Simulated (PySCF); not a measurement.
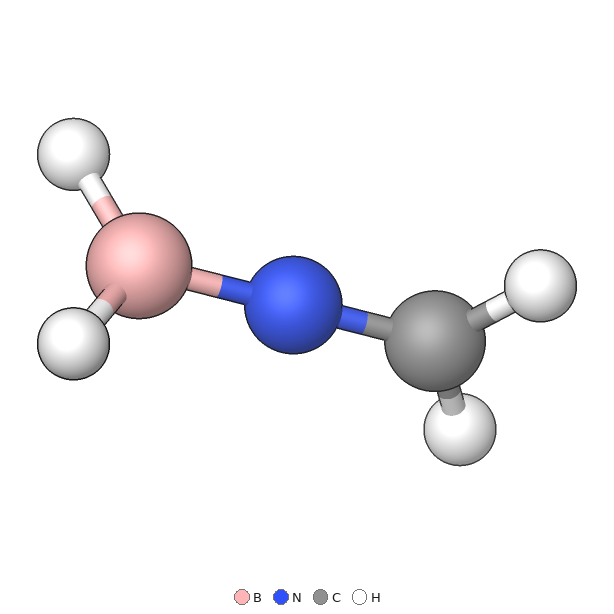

Ball-and-stick drawing of a structure.

The geometry was computed by an optimisation with PBE0-D4/def2-TZVP. No frequency run is at hand to confirm it as a minimum.

**What is the molecular formula?**

CH4BN, 7 atoms: 1 carbon, 4 hydrogen, 1 boron and 1 nitrogen.

**Count the bonded pairs by element.**

2 B–H, 2 C–H, 1 B–N, 1 C–N. Sticks follow a distance rule.

**Give the symmetry (Schoenflies symbol).**

C2v.

Cost: the PBE0-D4/def2-TZVP run behind this (7 atoms in its input) took 30 s (wall time) on 2 threads of Arm Neoverse V1. The host was shared, so the time is rough.
